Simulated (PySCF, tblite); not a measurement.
# CH4ClNSi: bond homolysis, part 3 of 4

tblite 0.8.0 and PySCF 2.14.0. Atoms count from 0.

## Step 21: Single point (SiH2Cl radical): M06-2X/def2-TZVP

Geometry: PBE0-D3(BJ)/def2-SVP.

The job: settings as JSON, then the geometry in Å.

```
{"job": {"kind": "sp", "xc": "M06-2X", "basis": "def2-TZVP", "grid": 3}, "charge": 0, "multiplicity": 2}
Si    -1.112201     0.061022    -0.167048
Cl    -1.717274     1.943596    -0.770752
H     -0.899362    -0.791133    -1.377211
H     -2.162059    -0.523896     0.722737
```

Standard output:

```text
coarse grid: 17672 points
cycle   1  E = -750.8425726128  dE = -3.469e-02  |g| = 1.801e-01  |ddm| = 1.088e+00
cycle   2  E = -750.8516544072  dE = -9.082e-03  |g| = 1.625e-01  |ddm| = 3.513e-01
cycle   3  E = -750.8658216746  dE = -1.417e-02  |g| = 1.856e-02  |ddm| = 1.498e-01
cycle   4  E = -750.8661716329  dE = -3.500e-04  |g| = 6.358e-03  |ddm| = 3.483e-02
cycle   5  E = -750.8662309351  dE = -5.930e-05  |g| = 1.798e-03  |ddm| = 1.607e-02
cycle   6  E = -750.8662366295  dE = -5.694e-06  |g| = 5.747e-04  |ddm| = 4.693e-03
final grid: 57680 points
cycle   7  E = -750.8668167106  dE = -6.604e-06  |g| = 2.260e-03  |ddm| = 8.138e-03
cycle   8  E = -750.8668173995  dE = -6.889e-07  |g| = 1.632e-03  |ddm| = 2.825e-03
cycle   9  E = -750.8668184052  dE = -1.006e-06  |g| = 1.781e-04  |ddm| = 1.402e-03
cycle  10  E = -750.8668184273  dE = -2.206e-08  |g| = 5.790e-05  |ddm| = 1.955e-04
cycle  11  E = -750.8668184332  dE = -5.897e-09  |g| = 2.090e-05  |ddm| = 1.306e-04
converged SCF energy = -750.8668184332
```

It took 3.4 s on 1 thread of Intel Xeon 6975P-C, shared host.

## Step 22: Relaxing the molecule with GFN2-xTB

This step treats CH₄NSi radical, labelled `C=N[SiH2]` (the label fixes atoms and charge, not where charge and spin sit).

The job: settings as JSON, then the geometry in Å.

```
{"job": {"kind": "relax", "xc": "GFN2-xTB", "basis": "xTB"}, "charge": 0, "multiplicity": 2}
C      1.500200    -0.168000     0.392900
N      0.347200     0.282700     0.745100
Si    -1.094200     0.048800    -0.148200
H      1.662400    -0.713700    -0.562600
H      2.378800     0.005200     1.032000
H     -0.914100    -0.786400    -1.379700
H     -2.144800    -0.520800     0.729200
```

Standard output:

```text
step      E/eV     max force
  0    -238.16373    1.179
  1    -238.20990    0.923
  2    -238.26632    0.470
  3    -238.27937    0.448
  4    -238.32441    0.748
  5    -238.38516    0.889
  6    -238.41613    0.811
  7    -238.43959    0.648
  8    -238.47867    0.583
  9    -238.50284    0.635
 10    -238.52771    0.499
 11    -238.53790    0.372
 12    -238.55386    0.470
 13    -238.56888    0.414
 14    -238.57893    0.237
 15    -238.58358    0.193
 16    -238.58699    0.201
 17    -238.59078    0.219
 18    -238.59523    0.199
 19    -238.59916    0.188
 20    -238.60269    0.194
 21    -238.60664    0.213
 22    -238.61132    0.256
 23    -238.61636    0.229
 24    -238.61985    0.128
 25    -238.62110    0.087
 26    -238.62151    0.061
 27    -238.62181    0.059
 28    -238.62207    0.041
 29    -238.62224    0.033
 30    -238.62233    0.023
 31    -238.62239    0.029
 32    -238.62249    0.035
 33    -238.62270    0.052
 34    -238.62304    0.078
 35    -238.62340    0.074
 36    -238.62363    0.044
 37    -238.62377    0.042
 38    -238.62389    0.039
 39    -238.62403    0.032
 40    -238.62414    0.030
 41    -238.62420    0.023
 42    -238.62422    0.020
 43    -238.62426    0.021
 44    -238.62429    0.021
 45    -238.62431    0.011
 46    -238.62432    0.002
```

Hardware: 1 thread of Intel Xeon 6975P-C, shared host.

Step by step: (not every step is listed)

```tsv
step	energy from step 0 (eV)	largest force (eV/Å)
0	0.0000	1.1790
1	-0.0462	0.9232
2	-0.1026	0.4703
3	-0.1156	0.4477
4	-0.1607	0.7478
5	-0.2214	0.8893
6	-0.2524	0.8113
7	-0.2759	0.6478
8	-0.3149	0.5826
11	-0.3742	0.3719
14	-0.4152	0.2372
17	-0.4271	0.2195
20	-0.4390	0.1940
23	-0.4526	0.2288
26	-0.4578	0.0606
29	-0.4585	0.0330
32	-0.4588	0.0352
35	-0.4597	0.0738
38	-0.4602	0.0392
41	-0.4605	0.0227
42	-0.4605	0.0196
43	-0.4605	0.0208
44	-0.4606	0.0208
45	-0.4606	0.0109
46	-0.4606	0.0022
```

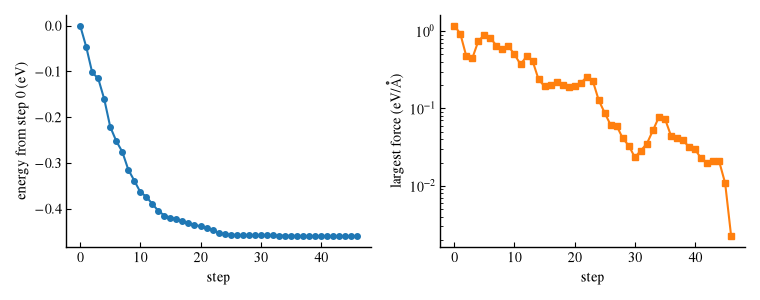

Energy and largest force along the relaxation.

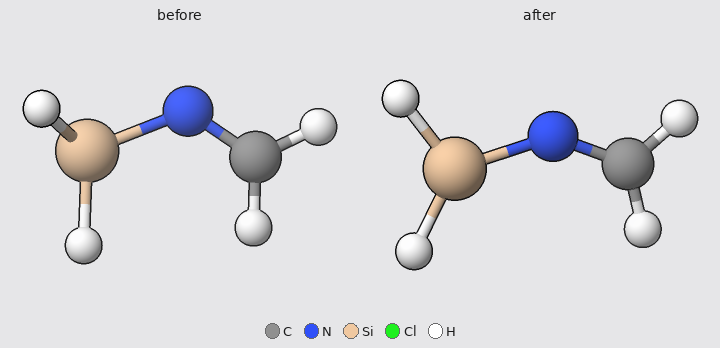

The geometry before (left) and after (right).

Distances of close pairs at the start and the end, largest changes first:

```tsv
bond	before (Å)	after (Å)	change (Å)
N1–Si2	1.712	1.642	-0.070
Si2–H5	1.499	1.458	-0.041
Si2–H6	1.483	1.446	-0.037
C0–H3	1.112	1.083	-0.029
C0–H4	1.100	1.080	-0.021
C0–N1	1.287	1.298	+0.011
```

The final coordinates are the input of the step that follows.

## Step 23: Infrared spectrum with GFN2-xTB

The job: settings as JSON, then the geometry in Å.

```
{"job": {"kind": "ir", "xc": "GFN2-xTB", "basis": "xTB"}, "charge": 0, "multiplicity": 2}
C      1.644614    -0.167943     0.399991
N      0.364541    -0.103327     0.604981
Si    -1.074680    -0.353423    -0.143997
H      2.104710    -0.474362    -0.531807
H      2.298386     0.103042     1.215352
H     -1.430301    -0.796892    -1.486485
H     -2.171641    -0.059298     0.750532
```

Standard output:

```text
mode    cm-1     km/mol
  1     250.5      9.54
  2     263.9      0.36
  3     369.0      4.83
  4     451.3     12.55
  5     528.1    116.00
  6     719.0     25.35
  7     790.9     78.56
  8     939.7     74.18
  9    1102.1     16.29
 10    1433.1      8.86
 11    1501.2     87.55
 12    2296.1    355.77
 13    2419.0    209.21
 14    2988.2     62.75
 15    3055.5     28.88
ZPE 114.290  H(298)-E 129.535  G(298)-E 44.009 kJ/mol  S 286.86 J/(mol K)
```

Hardware: 1 thread of Intel Xeon 6975P-C, shared host.

The strongest bands and the atoms that carry them (share of the mass-weighted mode):

```tsv
cm⁻¹	km/mol	atoms
528	116.0	H5 40 %, H6 39 %, Si2 12 %
791	78.6	H6 50 %, H5 45 %
940	74.2	Si2 41 %, C0 25 %, N1 18 %, H4 13 %
1501	87.5	N1 54 %, C0 39 %
2296	355.8	H5 94 %
2419	209.2	H6 95 %
2988	62.8	H3 93 %
3056	28.9	H4 93 %
```

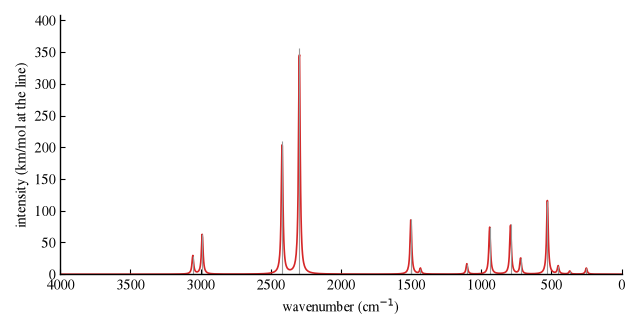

The infrared spectrum from these modes, unscaled. Lines are broadened to a width of 14 cm⁻¹ (Lorentzian).

## Step 24: Relaxing the molecule at PBE0-D3(BJ)/def2-SVP

This step treats CH4NSi radical, labelled `C=N[SiH2]` (the label fixes atoms and charge, not where charge and spin sit).

The job, as its differences from that of step 23:

```diff
@@ -1,2 +1,2 @@
-{"job": {"kind": "ir", "xc": "GFN2-xTB", "basis": "xTB"}, "charge": 0, "multiplicity": 2}
+{"job": {"xc": "PBE0", "basis": "def2-SVP", "d3": "d3bj", "grid": 1, "kind": "geom"}, "charge": 0, "multiplicity": 2}
 C      1.644614    -0.167943     0.399991
```

Standard output:

```text
step   0  E = -384.27864637  max force = 0.034028
step   1  E = -384.28216506  max force = 0.006850
step   2  E = -384.28249307  max force = 0.002587
step   3  E = -384.28162087  max force = 0.010755
step   4  E = -384.28254764  max force = 0.003257
step   5  E = -384.28263867  max force = 0.002257
step   6  E = -384.28291781  max force = 0.005153
step   7  E = -384.28363674  max force = 0.008220
step   8  E = -384.28521420  max force = 0.011346
step   9  E = -384.28530239  max force = 0.014470
step  10  E = -384.28687618  max force = 0.006869
step  11  E = -384.28766780  max force = 0.007737
step  12  E = -384.28779805  max force = 0.003338
step  13  E = -384.28785421  max force = 0.003319
step  14  E = -384.28790535  max force = 0.001770
step  15  E = -384.28793184  max force = 0.000790
step  16  E = -384.28793621  max force = 0.000341
optimisation converged
```

It took 23 s on 1 thread of Intel Xeon 6975P-C, shared host.

The steps of the relaxation: (the energy doesn't fall at every step)

```tsv
step	energy from step 0 (eV)	largest force component (eV/Å)
0	0.0000	1.7498
1	-0.0957	0.3522
2	-0.1047	0.1330
3	-0.0809	0.5530
4	-0.1062	0.1675
5	-0.1086	0.1161
6	-0.1162	0.2650
7	-0.1358	0.4227
8	-0.1787	0.5834
9	-0.1811	0.7441
10	-0.2239	0.3532
11	-0.2455	0.3979
12	-0.2490	0.1716
13	-0.2506	0.1707
14	-0.2519	0.0910
15	-0.2527	0.0406
16	-0.2528	0.0175
```

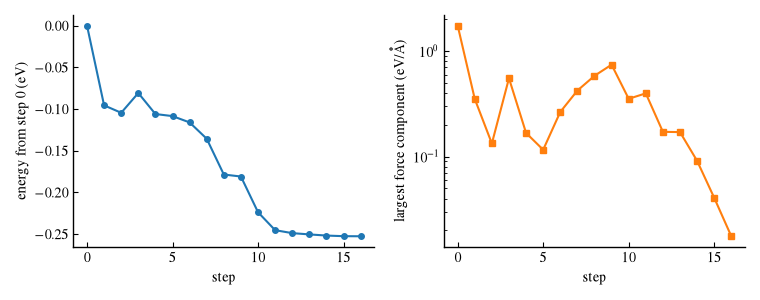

Energy and force, step by step.

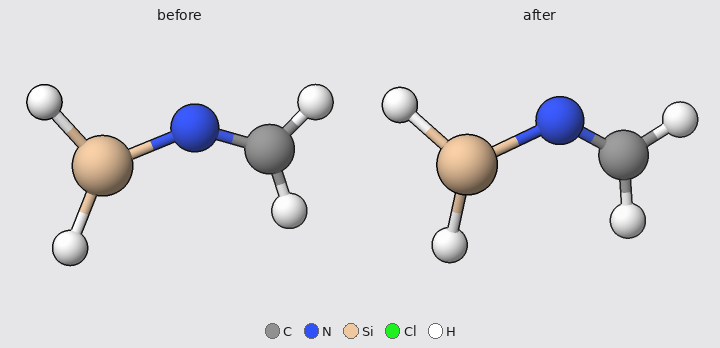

Before and after, at one scale.

Distances of close pairs at the start and the end, largest changes first:

```tsv
bond	before (Å)	after (Å)	change (Å)
N1–Si2	1.642	1.731	+0.089
Si2–H5	1.458	1.504	+0.046
Si2–H6	1.446	1.489	+0.043
C0–N1	1.298	1.269	-0.029
C0–H3	1.083	1.111	+0.028
C0–H4	1.080	1.105	+0.026
```

The final coordinates are the input of the step that follows.

```tsv
at the end point	value
point group (found at 0.08 Å tolerance)	C1
rotational constants (GHz, main isotopes)	53.363, 5.991, 5.463
dipole moment (D)	1.34
⟨S²⟩	0.761
```

## Step 25: Harmonic vibrations (CH₄NSi radical): PBE0-D3(BJ)/def2-SVP

The job: settings as JSON, then the geometry in Å.

```
{"job": {"xc": "PBE0", "basis": "def2-SVP", "d3": "d3bj", "grid": 2, "kind": "hessian"}, "charge": 0, "multiplicity": 2}
C      1.556949    -0.130149     0.323941
N      0.398922    -0.166575     0.841757
Si    -1.079365    -0.696357     0.114353
H      1.785291    -0.386732    -0.732581
H      2.427485     0.178451     0.931067
H     -1.111552    -0.680579    -1.389435
H     -2.235832     0.027975     0.709059
```

Standard output:

```text
coarse grid: 6256 points
cycle   1  E = -384.2052118985  dE =  1.108e-01  |g| = 2.524e-01  |ddm| = 1.873e+00
cycle   2  E = -384.1456444996  dE =  5.957e-02  |g| = 4.419e-01  |ddm| = 6.964e-01
cycle   3  E = -384.2413090772  dE = -9.566e-02  |g| = 3.884e-02  |ddm| = 4.466e-01
cycle   4  E = -384.2419825334  dE = -6.735e-04  |g| = 2.652e-02  |ddm| = 6.477e-02
cycle   5  E = -384.2424467397  dE = -4.642e-04  |g| = 4.352e-03  |ddm| = 3.473e-02
cycle   6  E = -384.2424726453  dE = -2.591e-05  |g| = 1.504e-03  |ddm| = 1.016e-02
cycle   7  E = -384.2424768454  dE = -4.200e-06  |g| = 5.469e-04  |ddm| = 3.987e-03
final grid: 55616 points
cycle   8  E = -384.2879315905  dE = -6.256e-06  |g| = 2.872e-03  |ddm| = 7.637e-03
cycle   9  E = -384.2879277918  dE =  3.799e-06  |g| = 4.069e-03  |ddm| = 7.001e-03
cycle  10  E = -384.2879361126  dE = -8.321e-06  |g| = 5.984e-04  |ddm| = 4.109e-03
cycle  11  E = -384.2879363064  dE = -1.938e-07  |g| = 1.635e-04  |ddm| = 5.211e-04
cycle  12  E = -384.2879363818  dE = -7.543e-08  |g| = 8.787e-05  |ddm| = 4.738e-04
cycle  13  E = -384.2879364178  dE = -3.598e-08  |g| = 3.011e-05  |ddm| = 4.506e-04
cycle  14  E = -384.2879364209  dE = -3.164e-09  |g| = 7.678e-06  |ddm| = 1.565e-04
cycle  15  E = -384.2879364210  dE = -9.243e-11  |g| = 1.672e-06  |ddm| = 2.443e-05
converged SCF energy = -384.2879364210

mode    cm-1
  1     167.8
  2     212.7
  3     449.3
  4     644.6
  5     691.2
  6     735.1
  7     928.0
  8    1076.2
  9    1203.2
 10    1500.4
 11    1711.9
 12    2162.2
 13    2256.3
 14    2987.6
 15    3097.5
ZPE 118.573  H(298)-E 133.401  G(298)-E 47.675 kJ/mol  S 287.52 J/(mol K)
```

Wall time 46 s (1 thread of Intel Xeon 6975P-C, shared host); peak memory 1 GiB.

Zero-point energy 118.57 kJ/mol (xTB gave 114.29).

## Step 26: Single point (CH4NSi radical): M06-2X/def2-TZVP

Geometry: PBE0-D3(BJ)/def2-SVP.

The job, as its differences from that of step 25:

```diff
@@ -1,2 +1,2 @@
-{"job": {"xc": "PBE0", "basis": "def2-SVP", "d3": "d3bj", "grid": 2, "kind": "hessian"}, "charge": 0, "multiplicity": 2}
+{"job": {"kind": "sp", "xc": "M06-2X", "basis": "def2-TZVP", "grid": 3}, "charge": 0, "multiplicity": 2}
 C      1.556949    -0.130149     0.323941
```

Standard output:

```text
coarse grid: 26600 points
cycle   1  E = -384.6293303576  dE =  1.577e-01  |g| = 2.417e-01  |ddm| = 1.383e+00
cycle   2  E = -384.6194963232  dE =  9.834e-03  |g| = 3.234e-01  |ddm| = 3.672e-01
cycle   3  E = -384.6644251654  dE = -4.493e-02  |g| = 3.497e-02  |ddm| = 2.131e-01
cycle   4  E = -384.6654937836  dE = -1.069e-03  |g| = 1.618e-02  |ddm| = 5.038e-02
cycle   5  E = -384.6657540487  dE = -2.603e-04  |g| = 6.477e-03  |ddm| = 2.604e-02
cycle   6  E = -384.6658088081  dE = -5.476e-05  |g| = 2.350e-03  |ddm| = 1.107e-02
cycle   7  E = -384.6658191709  dE = -1.036e-05  |g| = 7.069e-04  |ddm| = 6.422e-03
cycle   8  E = -384.6658203734  dE = -1.202e-06  |g| = 2.559e-04  |ddm| = 2.143e-03
final grid: 86432 points
cycle   9  E = -384.6659578127  dE = -5.593e-06  |g| = 8.829e-04  |ddm| = 7.019e-03
cycle  10  E = -384.6659580331  dE = -2.204e-07  |g| = 5.336e-04  |ddm| = 1.040e-03
cycle  11  E = -384.6659581194  dE = -8.631e-08  |g| = 2.864e-04  |ddm| = 4.612e-04
cycle  12  E = -384.6659581627  dE = -4.337e-08  |g| = 7.399e-05  |ddm| = 2.092e-04
cycle  13  E = -384.6659581747  dE = -1.192e-08  |g| = 2.841e-05  |ddm| = 1.845e-04
cycle  14  E = -384.6659581773  dE = -2.592e-09  |g| = 1.830e-05  |ddm| = 8.178e-05
converged SCF energy = -384.6659581773
```

Wall time 8.6 s (1 thread of Intel Xeon 6975P-C, shared host); peak memory 0.54 GiB.

## Step 27: Single point (Cl radical): M06-2X/def2-TZVP

Geometry: atom.

The job: settings as JSON, then the geometry in Å.

```
{"job": {"kind": "sp", "xc": "M06-2X", "basis": "def2-TZVP", "grid": 3}, "charge": 0, "multiplicity": 2}
Cl     0.000000     0.000000     0.000000
```

Standard output:

```text
coarse grid: 6320 points
cycle   1  E = -460.1278820461  dE = -1.153e-01  |g| = 8.962e-02  |ddm| = 5.193e-01
cycle   2  E = -460.1311611413  dE = -3.279e-03  |g| = 1.880e-02  |ddm| = 6.051e-02
cycle   3  E = -460.1313121043  dE = -1.510e-04  |g| = 6.858e-03  |ddm| = 2.229e-02
cycle   4  E = -460.1313304558  dE = -1.835e-05  |g| = 1.391e-03  |ddm| = 6.129e-03
cycle   5  E = -460.1313316552  dE = -1.199e-06  |g| = 9.223e-05  |ddm| = 2.097e-03
final grid: 18880 points
cycle   6  E = -460.1326120064  dE = -2.212e-06  |g| = 1.070e-03  |ddm| = 3.481e-03
cycle   7  E = -460.1326122125  dE = -2.061e-07  |g| = 5.508e-04  |ddm| = 1.181e-03
cycle   8  E = -460.1326122837  dE = -7.121e-08  |g| = 1.081e-05  |ddm| = 4.319e-04
cycle   9  E = -460.1326122838  dE = -7.259e-11  |g| = 1.161e-06  |ddm| = 1.306e-05
converged SCF energy = -460.1326122838
```

It took 0.4 s on 1 thread of Intel Xeon 6975P-C, shared host.

## Step 28: Geometry optimisation with GFN2-xTB

This step treats CH3ClNSi radical, labelled `C=N[SiH]Cl` (the label fixes atoms and charge, not where charge and spin sit).

The job: settings as JSON, then the geometry in Å.

```
{"job": {"kind": "relax", "xc": "GFN2-xTB", "basis": "xTB"}, "charge": 0, "multiplicity": 2}
C      1.500200    -0.168000     0.392900
N      0.347200     0.282700     0.745100
Si    -1.094200     0.048800    -0.148200
Cl    -1.747800     1.933900    -0.784500
H      1.661700    -0.732200    -0.530700
H      2.371000     0.007300     1.011900
H     -2.144800    -0.520800     0.729200
```

Standard output:

```text
step      E/eV     max force
  0    -349.10935    2.319
  1    -349.16949    1.696
  2    -349.19746    0.427
  3    -349.20699    0.375
  4    -349.21430    0.258
  5    -349.22016    0.360
  6    -349.23380    0.468
  7    -349.25296    0.541
  8    -349.27443    0.445
  9    -349.28454    0.264
 10    -349.28797    0.160
 11    -349.28938    0.136
 12    -349.29247    0.238
 13    -349.29635    0.327
 14    -349.30159    0.354
 15    -349.30743    0.349
 16    -349.31559    0.390
 17    -349.32916    0.609
 18    -349.35520    1.014
 19    -349.39328    1.613
 20    -349.43534    1.379
 21    -349.48581    1.220
 22    -349.50384    2.389
 23    -349.58656    1.026
 24    -349.64496    0.959
 25    -349.71787    1.102
 26    -349.77243    0.951
 27    -349.79510    0.345
 28    -349.80376    0.359
 29    -349.81090    0.263
 30    -349.81903    0.238
 31    -349.82245    0.182
 32    -349.82553    0.142
 33    -349.82876    0.116
 34    -349.83079    0.108
 35    -349.83204    0.092
 36    -349.83292    0.099
 37    -349.83387    0.086
 38    -349.83477    0.061
 39    -349.83528    0.042
 40    -349.83541    0.037
 41    -349.83549    0.037
 42    -349.83565    0.038
 43    -349.83596    0.048
 44    -349.83642    0.052
 45    -349.83681    0.047
 46    -349.83699    0.034
 47    -349.83705    0.032
 48    -349.83712    0.030
 49    -349.83721    0.027
 50    -349.83731    0.022
 51    -349.83735    0.016
 52    -349.83737    0.014
 53    -349.83737    0.012
 54    -349.83738    0.008
```

Relaxation path: (not every step is listed)

```tsv
step	energy from step 0 (eV)	largest force (eV/Å)
0	0.0000	2.3194
1	-0.0601	1.6961
2	-0.0881	0.4271
3	-0.0976	0.3746
4	-0.1049	0.2581
5	-0.1108	0.3599
6	-0.1244	0.4677
7	-0.1436	0.5411
8	-0.1651	0.4450
12	-0.1831	0.2384
16	-0.2062	0.3905
20	-0.3260	1.3788
24	-0.5356	0.9593
28	-0.6944	0.3586
32	-0.7162	0.1415
36	-0.7236	0.0987
40	-0.7261	0.0367
44	-0.7271	0.0517
48	-0.7278	0.0304
49	-0.7279	0.0272
50	-0.7280	0.0220
51	-0.7280	0.0156
52	-0.7280	0.0145
53	-0.7280	0.0119
54	-0.7280	0.0078
```

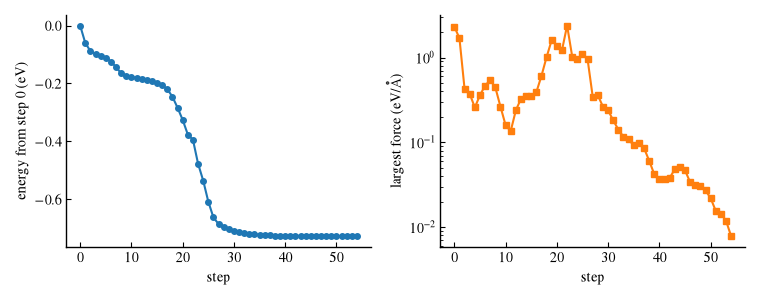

Energy and largest force along the relaxation.

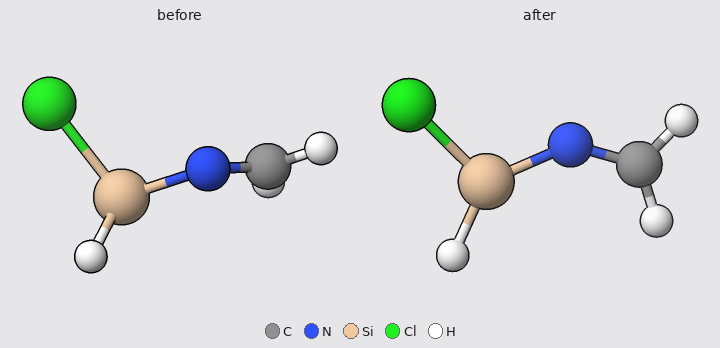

The geometry before (left) and after (right).

Close pairs (by a distance rule), those that changed most:

```tsv
bond	before (Å)	after (Å)	change (Å)
Si2–Cl3	2.094	2.003	-0.092
N1–Si2	1.712	1.639	-0.072
Si2–H6	1.483	1.447	-0.036
C0–N1	1.287	1.305	+0.017
C0–H4	1.094	1.081	-0.013
C0–H5	1.083	1.077	-0.005
```

The next job starts from the end point, and lists it.

## Step 29: Harmonic vibrations with GFN2-xTB

The job: settings as JSON, then the geometry in Å.

```
{"job": {"kind": "ir", "xc": "GFN2-xTB", "basis": "xTB"}, "charge": 0, "multiplicity": 2}
C      1.568935    -0.235958     0.389589
N      0.495586     0.485543     0.218496
Si    -1.126652     0.321918     0.047662
Cl    -2.056739     2.081846    -0.172248
H      1.575121    -1.314539     0.460532
H      2.508826     0.285715     0.461884
H     -2.071705    -0.772801     0.009710
```

Standard output:

```text
mode    cm-1     km/mol
  1     128.6      5.28
  2     143.2      6.07
  3     279.5     24.80
  4     320.0      0.98
  5     417.8      0.05
  6     530.2    109.69
  7     654.3    174.45
  8     696.0     29.36
  9     947.2     75.27
 10    1095.2     12.40
 11    1420.4      7.58
 12    1484.5     53.02
 13    2378.9    167.32
 14    3021.1     42.63
 15    3086.1     16.61
ZPE 99.307  H(298)-E 117.108  G(298)-E 20.561 kJ/mol  S 323.82 J/(mol K)
```

The strongest bands and the atoms that carry them (share of the mass-weighted mode):

```tsv
cm⁻¹	km/mol	atoms
280	24.8	N1 47 %, C0 21 %, Cl3 12 %, H4 12 %
530	109.7	Si2 51 %, Cl3 42 %
654	174.4	H6 94 %
696	29.4	H5 39 %, H4 37 %, C0 23 %
947	75.3	Si2 40 %, C0 27 %, N1 17 %, H5 15 %
1484	53.0	N1 55 %, C0 38 %
2379	167.3	H6 97 %
3021	42.6	H4 93 %
```

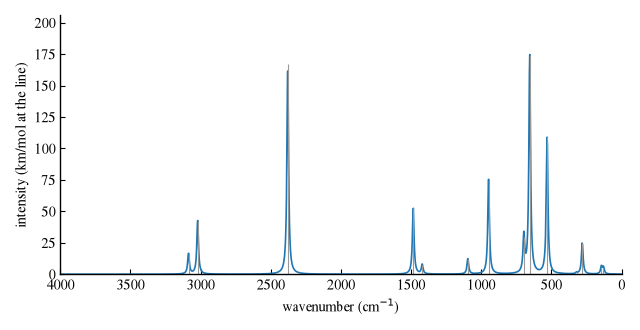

The infrared spectrum from these modes, unscaled. Lines are broadened to a width of 14 cm⁻¹ (Lorentzian).

(Continued in part 4 of 4.)
